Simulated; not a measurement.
# Electronic density of states of ionic liquid Pyr13+ BF₄- at 450 K

Ionic liquid Pyr13+ BF₄- at 450 K. The cell, 128 atoms, is a snapshot of molecular dynamics with a classical force field. Computed with PBE (a plane-wave cutoff of 420 eV and the Γ point alone). The curves show what each element contributes.

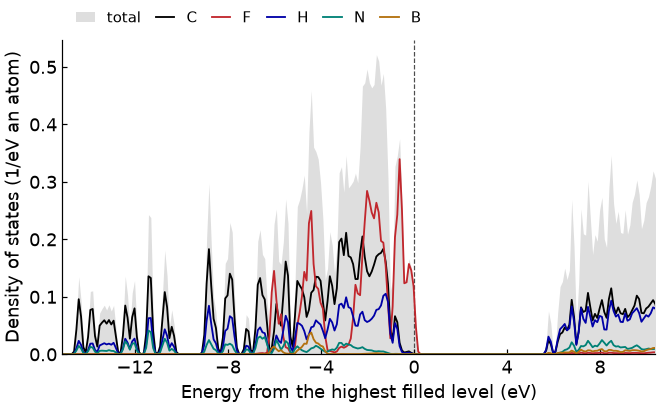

The gap between the highest filled and the lowest empty level is 5.8 eV. Only the Γ point was run; other k-points may narrow this a little. The uppermost 1.5 eV of filled states are mostly F p (about 60 %), then C p (20 %) and H s (15 %). In the first eV above the gap, H s has the largest share (about 35 %). Above the gap the curves fall short of the total, since atomic orbitals describe the empty states only in part. PBE as a rule gives too small a gap. This cell is one sample of the disorder; single levels at the edges of the gap, and with them its width, differ from sample to sample.

Cost of the run (SCF and DOS, PBE+D4, BH18C8NF4, 128 atoms, k-mesh 1×1×1, cutoff 420 eV): 4.3 s of wall time on 8 threads of AMD EPYC 9R45 (Zen 5), shared host.
